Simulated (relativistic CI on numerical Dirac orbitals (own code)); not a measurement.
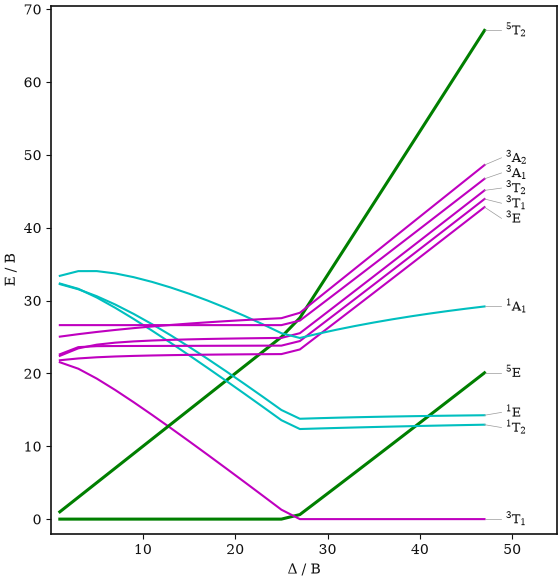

Energies of the terms of d⁴ in an octahedral field as Δ is swept, with B = 540 cm⁻¹, C = 2,380 cm⁻¹. Parametric ligand-field model of a d shell (Racah B and C, crystal field, no spin-orbit coupling), computed by exact diagonalisation. Parity subscripts are left off.

Where does the ground state change, and which bands are spin-allowed?

Answer. The ground state changes: ⁵E from Δ/B = 1.00, then ³T₁ from Δ/B = 27.0. This is a change of spin, from S = 2.0 to S = 1.0, between Δ/B = 25.0 and Δ/B = 27.0. At Δ/B = 35.0 the lowest spin-allowed transitions from ³T₁ go to ³E at 16,800 cm⁻¹ (596 nm), ³T₁ at 17,400 cm⁻¹ (575 nm) and ³T₂ at 18,000 cm⁻¹ (556 nm).
